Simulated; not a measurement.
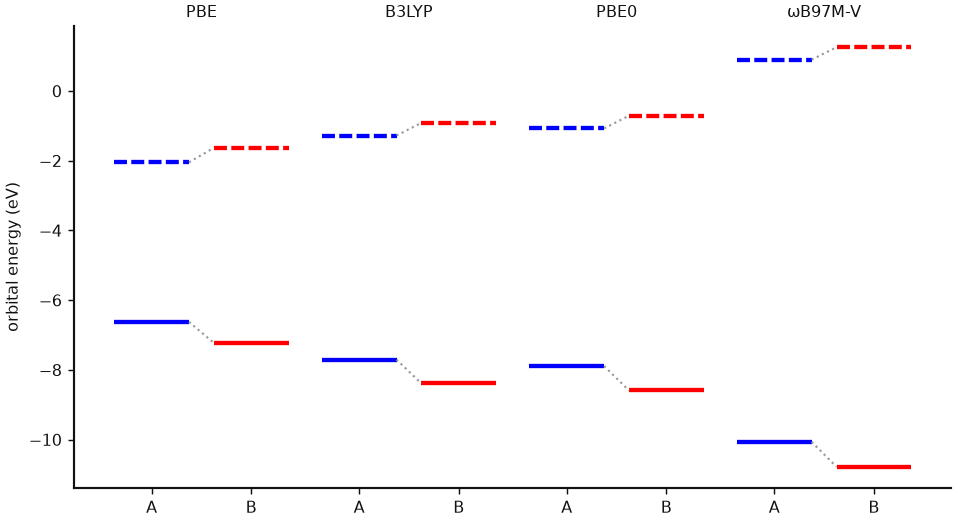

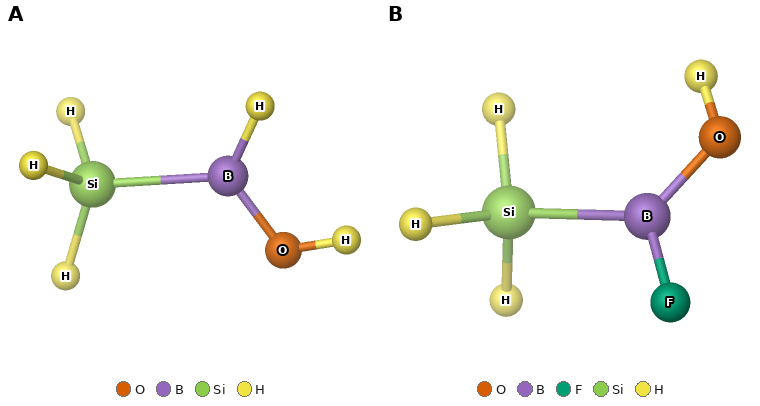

One change: A, BSiH₅O (SMILES OB[SiH3]), becomes B, BSiH₄OF (SMILES OB(F)[SiH3]). H on B is replaced by F. HOMO (solid) and LUMO (dashed) computed in def2-TZVPP at PBE0-D4/def2-TZVP geometries, both minima by their frequencies, gas phase. Empty levels above zero depend strongly on the basis.

> What does the change do to HOMO and LUMO?

PBE: the HOMO falls by 0.60 eV, the LUMO rises by 0.42 eV, and the separation goes from 4.58 to 5.60 eV. B3LYP: the HOMO falls by 0.69 eV, the LUMO rises by 0.37 eV, and the separation goes from 6.43 to 7.48 eV. PBE0: the HOMO falls by 0.70 eV, the LUMO rises by 0.37 eV, and the separation goes from 6.82 to 7.88 eV. ωB97M-V: the HOMO falls by 0.72 eV, the LUMO rises by 0.36 eV, and the separation goes from 10.96 to 12.04 eV.

> Do the functionals agree on the effect?

They agree on the direction for both levels; the HOMO shift lies between −0.72 and −0.60 eV and the LUMO shift between 0.36 and 0.42 eV, while the separations themselves differ by up to 6.4 eV between functionals.
